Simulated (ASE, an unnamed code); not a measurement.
# How settings change the result for C(100)/TiO2(101) interface (120 atoms), part 2 of 4

One fixed geometry of C(100)/TiO2(101) interface (120 atoms) is solved on a ladder of settings. A setting counts as converged where the r.m.s. difference of forces stays under 1 % of the r.m.s. force.

unnamed code; Kohn-Sham DFT, PBE, PAW (set soft_2), plane waves.

The cell: 72 C, 16 Ti and 32 O. The host structure and its lattice constant were typed by rule, without a check against the phase diagram. The main run has no spin polarisation.

So far. Step 3 (K-mesh 2×3×1): Forces differ from the reference by 34 meV/Å r.m.s., 2.6 % of their size, over a tolerance of 1 %; the energy by -6.5 meV/atom. It took 2.6 min and 23 cycles; the reference's time can't be set against it, since the two runs asked for unlike analyses. This is the tighter run, so the reference isn't converged in this setting (nor is this run shown to be).

## (4) Isolated slab (cell lengthened by the program)

Periodic images along the normal couple through the vacuum; this run cuts them off.

Contents of input.yaml:

```yaml
crystal:
  lattice:
    - [10.2393, 0.0, 0.0]
    - [0.0, 7.57, 0.0]
    - [0.0, 0.0, 23.58071]
  atoms:
    [... the 120 atom lines of step 2 ...]
  periodic: [true, true, false]
kpoints:
  mp_grid: { grid: [1, 2, 1] }
hamiltonian:
  xc: pbe
scf:
  occupations: { method: fermi_dirac, width: 0.05 }
output:
  forces: true
  populations: intrinsic
  dos:
    method: { smearing: { sigma: 0.15 } }
    de: 0.1
    projected:
      site_lists:
        C: [0, 1, 2, 3, 4, 5, 6, 7, 8, 9, 10, 11, 12, 13, 14, 15, 16, 17, 18, 19, 20, 21, 22, 23, 24, 25, 26, 27, 28, 29, 30, 31, 32, 33, 34, 35, 36, 37, 38, 39, 40, 41, 42, 43, 44, 45, 46, 47, 48, 49, 50, 51, 52, 53, 54, 55, 56, 57, 58, 59, 60, 61, 62, 63, 64, 65, 66, 67, 68, 69, 70, 71]
        O: [O]
        Ti: [Ti]
        TiO2: [72, 73, 74, 75, 76, 77, 78, 79, 80, 81, 82, 83, 84, 85, 86, 87, 88, 89, 90, 91, 92, 93, 94, 95, 96, 97, 98, 99, 100, 101, 102, 103, 104, 105, 106, 107, 108, 109, 110, 111, 112, 113, 114, 115, 116, 117, 118, 119]
  eigenvalues: true
  write_density: true
  write_potential: true
  volumetric_format: npy
```

Started as:

```
$ dft run input.yaml --threads 4 --pin off --max-ram 8192MiB --backend cpu --events-out ev --progress --plain --runs-dir out
```

Numbers of over 12 decimals in the logs are rounded to 6 here.

The program printed:

```text
Warning: crystal.periodic: the lattice vector that does not repeat stood 0.000° off the slab's normal, 23.581 Å along it as the deck builds it. The run solves the slab on a vector along the normal, 47.027 Å long, with every atom where it was (on the deck's vector they left 11.97 Å outside them, and the widest stretch free of ions among them is 1.22 Å). [...]
crystal.periodic: the lattice vector that does not repeat stood 0.000° off the slab's normal, 23.581 Å along it as the deck builds it. The run solves the slab on a vector along the normal, 47.027 Å long, with every atom where it was (on the deck's vector they left 11.97 Å outside them, [...]
[...]
Crystal: 120 atoms, lattice volume = 3645.170 Å³
Basis set: ecut = 420 eV, 71331 PW (Γ), exchange–correlation on 144×108×640 points (8 copies of the dense FFT grid, shifted against one another)
Bands: 456, of which v1, the nominal top of the filled ones, is band 336 counted from 1 (335 counted from 0)
Symmetry: 1 space group operations
[...]
k-points: 2
[...]
SCF iter   1: F=—  HF=-76185.729935 eV  |F-HF|=—  |Δ(HF+E_count)|=         —  Δρ=1.02e-2  dr2=4.19e1  ethr=1.77e-3  ⟨swp⟩=10.0  Hψ=8892  notcnv=0  defer=145
[...]
SCF iter  21: F=—  HF=-76184.385394 eV  |F-HF|=—  |Δ(HF+E_count)|=   1.27e-6  Δρ=2.49e-6  dr2=2.41e-7  ethr=9.94e-11  ⟨swp⟩=3.0  Hψ=2289  notcnv=0  defer=152
SCF iter  22: F=-76184.385395 eV  HF=-76184.385395 eV  |F-HF|=8.61e-7  |Δ(HF+E_count)|=   9.33e-7  Δρ=1.31e-6  dr2=9.27e-8  ethr=1.49e-11  ⟨swp⟩=104.5  Hψ=13972  notcnv=0
SCF 1 converged in 22 iterations: F = -76184.385395 eV  dr2 = 9.27e-8
[...]
SCF converged after 22 iterations
the last check of whether an eigenvalue changes by more than its tolerance under the output density was not made (no_room)
Free energy (F): -76184.385395 eV
[...]
Internal energy: -76184.228927 eV  (E = F + TS)
E sigma→0 (E₀):  -76184.307161 eV
Entropy (-TS):   -0.156468 eV (-1.304 meV/atom)
Fermi energy:    -6.138333 eV
[...]
Σ components = -76184.385395   (vs F -76184.385395, Δ=0.00e0)
--- Forces (eV/Å), atoms counted from 1 ---
  atom   1  C      0.80290466    -0.05058502     1.83356790
  atom   2  C     -0.95195146     0.62959774    -1.45114933
  atom   3  C     -0.11669774    -0.77887310     1.54821204
  atom   4  C     -0.49967626    -0.45639415    -0.76658282
[...]
atom 120  O     -1.29500608    -0.12373516     1.20286309
  max |Σ_I F_I| component: 2.66e-5 eV/Å
--- Band table (eV) ---
[...]
° read free of the cell's end (the report's vacuum.weakly_bound_levels)
  °? not known for the slab's own: over its row's bound_up_to_ev there, or no deeper under its free states than its continued_xc_part_ev in size
--- intrinsic populations: 120 sites ---
  site symbol       q [e]
     0      C      4.0192
     1      C      3.9940
     2      C      3.9809
[...]
119      O      6.6196
  spilling = 0.000000 (of n_electrons = 672.000000)
```

Elapsed: 2.4 min, on 4 threads of Intel Xeon 6975P-C (Granite Rapids), shared host; peak memory 7 GiB; 9.1 min of CPU time.

The program notes that it cut back its work space to fit the memory limit and it set the height of the cell itself.

Forces differ from the reference by 34 meV/Å r.m.s., 2.6 % of their size; the energy by +1.1 meV/atom. It took 2.4 min and 22 cycles; the reference's time can't be set against it, since the two runs asked for unlike analyses.

Read from the output:

| Item | Value |
| --- | --- |
| free energy | -76184.3854 eV |
| free energy per atom | -634.8699 eV/atom |
| SCF cycles | 22 |
| r.m.s. force component | 1.311 eV/Å |
| longest force | 5.13 eV/Å |
| Fermi energy | -6.138 eV |
| levels partly filled by over 2 per cent | 6 |
| potential 4.5 Å over the upper face | 4.832 eV |
| potential 4.5 Å under the lower face | 7.444 eV |

Length of the force by element and coordination:

| element | coordination | atoms | mean length of the force (eV/Å) | spread | least | most |
| --- | --- | --- | --- | --- | --- | --- |
| C | all | 72 | 2.23 | 0.836 | 0.715 | 5.13 |
| C | 2 | 17 | 2.52 | 0.587 | 1.74 | 3.79 |
| C | 3 | 4 | 1.72 | 0.242 | 1.31 | 1.93 |
| C | 4 | 51 | 2.18 | 0.904 | 0.715 | 5.13 |
| O | all | 32 | 1.57 | 0.951 | 0.581 | 4.45 |
| O | 2 | 5 | 2.38 | 0.774 | 1.74 | 3.89 |
| O | 3 | 27 | 1.42 | 0.903 | 0.581 | 4.45 |
| Ti | all | 16 | 2.28 | 1.07 | 0.648 | 4.36 |
| Ti | 5 | 4 | 3.91 | 0.314 | 3.49 | 4.36 |
| Ti | 6 | 9 | 1.83 | 0.526 | 1.12 | 2.55 |
| Ti | 7 | 3 | 1.46 | 0.589 | 0.648 | 2.03 |

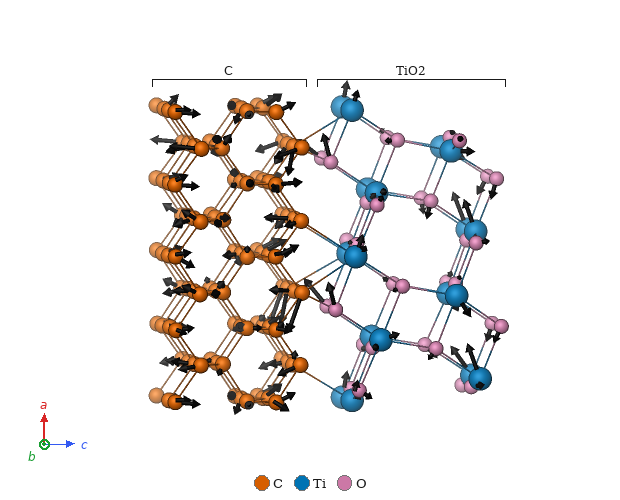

Forces as arrows; the longest in the cell is 5.13 eV/Å. Some periodic images of atoms are drawn too.

Intrinsic-atomic-orbital charges by element and coordination:

| element | coordination | atoms | mean charge (e) | spread | least | most |
| --- | --- | --- | --- | --- | --- | --- |
| C | all | 72 | -0.0144 | 0.0709 | -0.301 | 0.0971 |
| C | 2 | 17 | -0.0535 | 0.0449 | -0.162 | 0.002 |
| C | 3 | 4 | -0.255 | 0.0397 | -0.301 | -0.198 |
| C | 4 | 51 | 0.0174 | 0.0156 | -0.0054 | 0.0971 |
| O | all | 32 | -0.630 | 0.0829 | -0.704 | -0.416 |
| O | 2 | 5 | -0.628 | 0.101 | -0.693 | -0.427 |
| O | 3 | 27 | -0.630 | 0.0791 | -0.704 | -0.416 |
| Ti | all | 16 | 1.32 | 0.0331 | 1.28 | 1.39 |
| Ti | 5 | 4 | 1.38 | 0.0079 | 1.37 | 1.39 |
| Ti | 6 | 9 | 1.31 | 0.0083 | 1.30 | 1.32 |
| Ti | 7 | 3 | 1.29 | 0.005 | 1.28 | 1.29 |

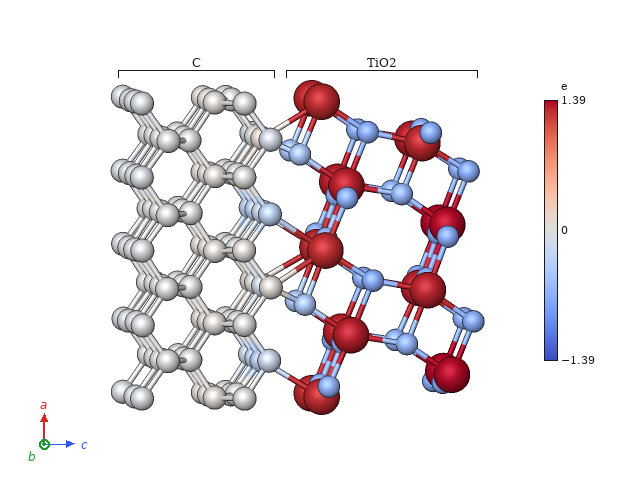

Atoms coloured by intrinsic-atomic-orbital charge. Some periodic images of atoms are drawn too.

By region:

| region | atoms | mean length of the force (eV/Å) | net charge (e) |
| --- | --- | --- | --- |
| C | 72 | 2.23 | -1.04 |
| TiO2 | 48 | 1.81 | 1.04 |

States in the cell by windows of 1 eV, zero at the Fermi level; the larger projections on atomic orbitals stand beside the total:

| from (eV) | to (eV) | total | TiO2 | C p | O p | Ti d | C s |
| --- | --- | --- | --- | --- | --- | --- | --- |
| -14 | -13 | 11.7 | 0.4 | 5.1 | 0.2 | 0.0 | 6.2 |
| -13 | -12 | 12.9 | 0.3 | 6.9 | 0.1 | 0.0 | 5.7 |
| -12 | -11 | 10.1 | 0.4 | 6.3 | 0.3 | 0.0 | 3.3 |
| -11 | -10 | 21.3 | 1.3 | 12.7 | 0.9 | 0.1 | 7.3 |
| -10 | -9 | 12.0 | 0.8 | 7.6 | 0.6 | 0.1 | 3.6 |
| -9 | -8 | 16.1 | 2.0 | 11.4 | 1.6 | 0.2 | 2.7 |
| -8 | -7 | 28.0 | 3.6 | 21.1 | 2.9 | 0.6 | 3.1 |
| -7 | -6 | 48.4 | 31.1 | 15.4 | 22.4 | 7.1 | 1.8 |
| -6 | -5 | 67.9 | 38.2 | 26.1 | 28.4 | 8.9 | 3.2 |
| -5 | -4 | 59.3 | 39.5 | 18.0 | 31.2 | 7.1 | 1.4 |
| -4 | -3 | 48.1 | 33.7 | 13.5 | 29.0 | 3.8 | 0.6 |
| -3 | -2 | 40.1 | 31.4 | 8.2 | 28.4 | 2.5 | 0.2 |
| -2 | -1 | 28.2 | 5.4 | 20.2 | 4.4 | 0.8 | 2.3 |
| -1 | 0 | 26.6 | 3.2 | 19.8 | 1.5 | 1.5 | 3.2 |
| 0 | 1 | 35.6 | 20.4 | 12.2 | 2.5 | 17.4 | 2.6 |
| 1 | 2 | 62.2 | 54.3 | 6.1 | 7.5 | 45.5 | 0.9 |
| 2 | 3 | 42.8 | 28.0 | 12.5 | 6.8 | 20.2 | 1.2 |
| 3 | 4 | 26.3 | 20.3 | 4.4 | 3.9 | 14.3 | 0.7 |
| 4 | 5 | 33.7 | 24.7 | 5.5 | 6.9 | 15.7 | 1.0 |

Between -26 and -14 eV lie 114 more states.

The stored curve holds about 545 of the 672 electrons; the rest, give or take the few that broadening carries across the Fermi level, lie in deeper levels below its range.

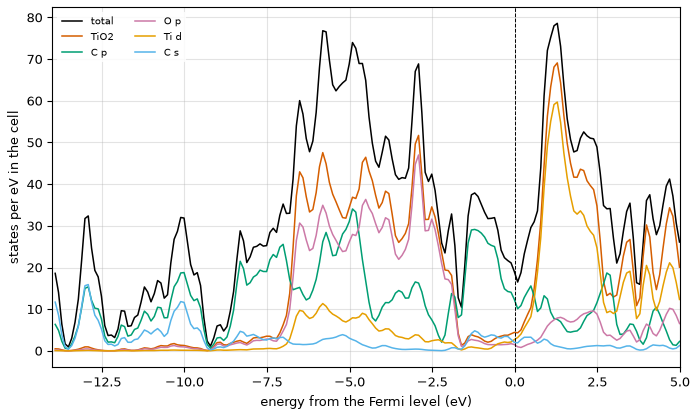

Total and projected density of states, with the broadening of the input.

The levels nearest the highest filled one (over half full), pooled over k-points and spins:

| level less the highest filled one (eV) | occupation |
| --- | --- |
| -0.237 | 1.99 |
| -0.184 | 1.98 |
| -0.109 | 1.9 |
| -0.0746 | 1.81 |
| -0.0415 | 1.67 |
| 0 | 1.37 |
| 0.0691 | 0.707 |
| 0.0927 | 0.508 |
| 0.242 | 0.034 |
| 0.268 | 0.02 |
| 0.308 | 0.009 |
| 0.325 | 0.007 |

Planar average of the electrostatic potential energy along the normal, with the Fermi level as zero, after a running mean with a triangular window 4 Å wide at its base:

| height (Å) | potential energy (eV) |
| --- | --- |
| 0.0 | 7.44 |
| 1.9 | 7.44 |
| 3.8 | 6.90 |
| 5.6 | -2.02 |
| 7.5 | -10.94 |
| 9.4 | -10.55 |
| 11.3 | -5.42 |
| 13.1 | -6.48 |
| 15.0 | -3.38 |
| 16.9 | -5.45 |
| 18.8 | 3.21 |
| 20.6 | 4.82 |
| 22.5 | 4.83 |
| 24.4 | 4.83 |
| 26.3 | 4.83 |
| 28.1 | 4.83 |
| 30.0 | 4.83 |
| 31.9 | 4.83 |
| 33.8 | 4.97 |
| 35.6 | 6.43 |
| 37.5 | 7.43 |
| 39.4 | 7.44 |
| 41.3 | 7.44 |
| 43.1 | 7.44 |
| 45.0 | 7.44 |
| 46.9 | 7.44 |

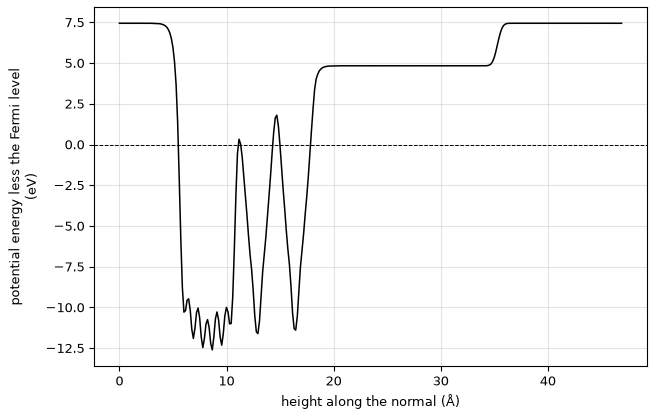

Planar average of the electrostatic potential energy; the dashed line is the Fermi level.

## (5) Cutoff 500 eV

The basis is enlarged, to see how much basis error the reference still holds. It goes from 420 to 500 eV.

input.yaml, as its differences from that of step 4:

```diff
@@ -7,3 +7,2 @@
     [... the 120 atom lines of step 2 ...]
-  periodic: [true, true, false]
 kpoints:
@@ -16,5 +15,5 @@
   forces: true
-  populations: intrinsic
+  populations: true
   dos:
-    method: { smearing: { sigma: 0.15 } }
+    method: { smearing: { sigma: 0.08 } }
     de: 0.1
@@ -27,4 +26,3 @@
   eigenvalues: true
-  write_density: true
-  write_potential: true
-  volumetric_format: npy
+basis:
+  ecutwfc: "500 eV"
```

The program printed:

```text
[...]
Crystal: 120 atoms, lattice volume = 1827.776 Å³
Basis set: ecut = 500 eV, 46423 PW (Γ), exchange–correlation on 150×120×360 points (8 copies of the dense FFT grid, shifted against one another)
Bands: 456, of which v1, the nominal top of the filled ones, is band 336 counted from 1 (335 counted from 0)
Symmetry: 1 space group operations
[...]
k-points: 2
[...]
SCF iter   1: F=—  HF=-76187.111144 eV  |F-HF|=—  |Δ(HF+E_count)|=         —  Δρ=1.77e-2  dr2=4.98e1  ethr=1.77e-3  ⟨swp⟩=7.0  Hψ=3958  notcnv=0  defer=159
[...]
SCF iter  20: F=—  HF=-76184.928323 eV  |F-HF|=—  |Δ(HF+E_count)|=   9.49e-8  Δρ=2.31e-6  dr2=1.45e-7  ethr=4.33e-11  ⟨swp⟩=2.0  Hψ=1181  notcnv=0  defer=153
SCF iter  21: F=-76184.928324 eV  HF=-76184.928324 eV  |F-HF|=2.82e-8  |Δ(HF+E_count)|=   5.21e-8  Δρ=1.80e-6  dr2=8.70e-8  ethr=1.49e-11  ⟨swp⟩=21.0  Hψ=5317  notcnv=0
SCF 1 converged in 21 iterations: F = -76184.928324 eV  dr2 = 8.70e-8
[...]
SCF converged after 21 iterations
Free energy (F): -76184.928324 eV
[...]
Internal energy: -76184.773016 eV  (E = F + TS)
E sigma→0 (E₀):  -76184.850670 eV
Entropy (-TS):   -0.155308 eV (-1.294 meV/atom)
Fermi energy:    2.846743 eV
[...]
Σ components = -76184.928324   (vs F -76184.928324, Δ=0.00e0)
--- Forces (eV/Å), atoms counted from 1 ---
  atom   1  C      0.80562409    -0.05167492     1.81200830
  atom   2  C     -0.95748717     0.62447486    -1.43364491
  atom   3  C     -0.11380850    -0.77913655     1.55218345
  atom   4  C     -0.50195430    -0.45803908    -0.76647857
[...]
atom 120  O     -1.28426618    -0.12230493     1.09977624
  max |Σ_I F_I| component: 5.04e-5 eV/Å
--- Band table (eV) ---
[...]
--- Löwdin populations: 120 sites ---
  site symbol       q [e]
     0      C      3.9953
     1      C      3.9658
     2      C      3.9621
[...]
119      O      6.5892
  spilling = 0.004486 (of n_electrons = 672.000000)
```

The job ended after 69 s (4 threads; peak memory 6.4 GiB; 4.4 min of CPU time).

Forces differ from the reference by 0.85 meV/Å r.m.s., 0.065 % of their size, well within a tolerance of 1 %; the energy by -3.4 meV/atom.

## (6) Functional r2SCAN (500 eV)

The meta-GGA r2SCAN uses the kinetic energy density as well as the density and its gradient. Besides, the cutoff goes from 420 to 500 eV.

This step: Kohn-Sham DFT, r2SCAN, PAW (set soft_2), plane waves (unnamed code).

input.yaml, as its differences from that of step 5:

```diff
@@ -10,3 +10,3 @@
 hamiltonian:
-  xc: pbe
+  xc: r2scan
 scf:
@@ -17,3 +17,3 @@
   dos:
-    method: { smearing: { sigma: 0.08 } }
+    method: { smearing: { sigma: 0.15 } }
     de: 0.1
@@ -26,3 +26 @@
   eigenvalues: true
-basis:
-  ecutwfc: "500 eV"
```

The program printed:

```text
[...]
Crystal: 120 atoms, lattice volume = 1827.776 Å³
Basis set: ecut = 500 eV, 46423 PW (Γ), exchange–correlation on 300×240×720 points (64 copies of the dense FFT grid, shifted against one another)
Bands: 456, of which v1, the nominal top of the filled ones, is band 336 counted from 1 (335 counted from 0)
Symmetry: 1 space group operations
[...]
k-points: 2
[...]
SCF iter   1: F=—  HF=-76353.946798 eV  |F-HF|=—  |Δ(HF+E_count)|=         —  Δρ=2.32e-2  dr2=4.80e1  dr2_τ=1.30e1  ethr=1.77e-3  ⟨swp⟩=7.0  Hψ=3694  notcnv=0  defer=165
[...]
SCF iter  21: F=—  HF=-76353.529125 eV  |F-HF|=—  |Δ(HF+E_count)|=   1.47e-7  Δρ=2.89e-6  dr2=1.82e-7  dr2_τ=6.24e-9  ethr=1.15e-10  ⟨swp⟩=3.0  Hψ=1224  notcnv=0  defer=158
SCF iter  22: F=-76353.529125 eV  HF=-76353.529125 eV  |F-HF|=1.09e-8  |Δ(HF+E_count)|=   1.04e-7  Δρ=1.99e-6  dr2=9.15e-8  dr2_τ=5.90e-9  ethr=1.49e-11  ⟨swp⟩=90.0  Hψ=6242  notcnv=0
SCF 1 converged in 22 iterations: F = -76353.529125 eV  dr2 = 9.15e-8
[...]
SCF converged after 22 iterations
Free energy (F): -76353.529125 eV
[...]
Internal energy: -76353.402048 eV  (E = F + TS)
E sigma→0 (E₀):  -76353.465587 eV
Entropy (-TS):   -0.127076 eV (-1.059 meV/atom)
Fermi energy:    2.735012 eV
[...]
Σ components = -76353.529125   (vs F -76353.529125, Δ=0.00e0)
--- Forces (eV/Å), atoms counted from 1 ---
  atom   1  C      0.80497089    -0.03460889     1.90212611
  atom   2  C     -0.95508995     0.62635555    -1.36330665
  atom   3  C     -0.10199726    -0.77489656     1.61406959
  atom   4  C     -0.47496747    -0.49421248    -0.80459705
[...]
atom 120  O     -1.24031269    -0.12134376     1.17124529
  max |Σ_I F_I| component: 2.51e-4 eV/Å
--- Band table (eV) ---
[...]
--- Löwdin populations: 120 sites ---
  site symbol       q [e]
     0      C      3.9943
     1      C      3.9647
     2      C      3.9605
[...]
119      O      6.6342
  spilling = 0.004657 (of n_electrons = 672.000000)
```

It took 1.9 min on 4 threads; peak memory 7.6 GiB.

Forces differ from the reference by 100 meV/Å r.m.s., 7.6 % of their size. It took 1.9 min and 22 cycles; the reference's time can't be set against it, since the two runs asked for unlike analyses.

## (7) Γ point alone

Γ alone is the cheapest sampling; it is sound only if the cell is large enough.

This step: Kohn-Sham DFT, PBE, PAW (set soft_2), plane waves (unnamed code).

input.yaml, as its differences from that of step 6:

```diff
@@ -8,5 +8,5 @@
 kpoints:
-  mp_grid: { grid: [1, 2, 1] }
+  mp_grid: { grid: [1, 1, 1] }
 hamiltonian:
-  xc: r2scan
+  xc: pbe
 scf:
@@ -17,3 +17,3 @@
   dos:
-    method: { smearing: { sigma: 0.15 } }
+    method: { smearing: { sigma: 0.08 } }
     de: 0.1
```

The program printed:

```text
[...]
Crystal: 120 atoms, lattice volume = 1827.776 Å³
Basis set: ecut = 420 eV, 35757 PW (Γ), exchange–correlation on 144×108×320 points (8 copies of the dense FFT grid, shifted against one another)
Bands: 456, of which v1, the nominal top of the filled ones, is band 336 counted from 1 (335 counted from 0)
Symmetry: 1 space group operations
[...]
k-points: 1
[...]
SCF iter   1: F=—  HF=-76183.228889 eV  |F-HF|=—  |Δ(HF+E_count)|=         —  Δρ=1.42e-2  dr2=1.99e1  ethr=1.77e-3  ⟨swp⟩=7.0  Hψ=2002  notcnv=0  defer=79
[...]
SCF iter  22: F=-76181.858612 eV  HF=-76181.858612 eV  |F-HF|=2.59e-9  |Δ(HF+E_count)|=   2.82e-8  Δρ=1.41e-6  dr2=6.49e-8  ethr=1.49e-11  ⟨swp⟩=17.0  Hψ=2693  notcnv=0
SCF 1 converged in 22 iterations: F = -76181.858612 eV  dr2 = 6.49e-8
[...]
SCF converged after 22 iterations
Free energy (F): -76181.858612 eV
[...]
Internal energy: -76181.675778 eV  (E = F + TS)
E sigma→0 (E₀):  -76181.767195 eV
Entropy (-TS):   -0.182835 eV (-1.524 meV/atom)
Fermi energy:    2.879029 eV
[...]
--- Forces (eV/Å), atoms counted from 1 ---
  atom   1  C      0.82230945    -0.06660781     1.91159619
  atom   2  C     -0.94212700     0.61959362    -1.26405388
  atom   3  C     -0.03466949    -0.84424508     1.17469052
  atom   4  C     -0.69351091    -0.31536224    -0.55079723
  atom   5  C     -0.26059598    -0.19050852     1.77172241
  atom   6  C     -0.06155092     0.03683994    -3.64939100
  atom   7  C      0.54113231    -0.20313565     1.62553912
  atom   8  C      1.26574470     0.70843303    -1.82070740
  atom   9  C     -1.03901467    -0.83265954    -1.45838624
  atom  10  C      0.98939709     1.46430487    -0.07197529
  atom  11  C      0.15571181    -0.98368872     3.01275959
  atom  12  C     -1.25487623     0.79619670    -1.33354804
  atom  13  C     -0.22094430    -0.03522573     2.49210405
  atom  14  C     -0.77483769     1.40696153    -2.19439533
[...]
atom 119  O     -1.50718678     0.11744848     0.01081669
  atom 120  O     -1.37481438    -0.12277046     1.05805148
  max |Σ_I F_I| component: 1.99e-5 eV/Å
--- Band table (eV) ---
[...]
--- Löwdin populations: 120 sites ---
  site symbol       q [e]
     0      C      3.9832
     1      C      3.9669
     2      C      3.9684
[...]
119      O      6.5890
  spilling = 0.004385 (of n_electrons = 672.000000)
```

The job ended after 23 s (4 threads; peak memory 2.7 GiB).

Forces differ from the reference by 194 meV/Å r.m.s., 15 % of their size, far over a tolerance of 1 %; the energy by +22 meV/atom. The setting is coarser than the default on purpose.

(Part 2 of 4 ends here.)

[Logs are printed without paths, hosts, clocks, repeated set-up lines and the standing remarks that a program may print on its own settings, such as how far it seeks lower states.]

[Hosts, paths, dates, database ids (printed as entryN), source tags and the programs' standing remarks are cut or masked in the printed files.]
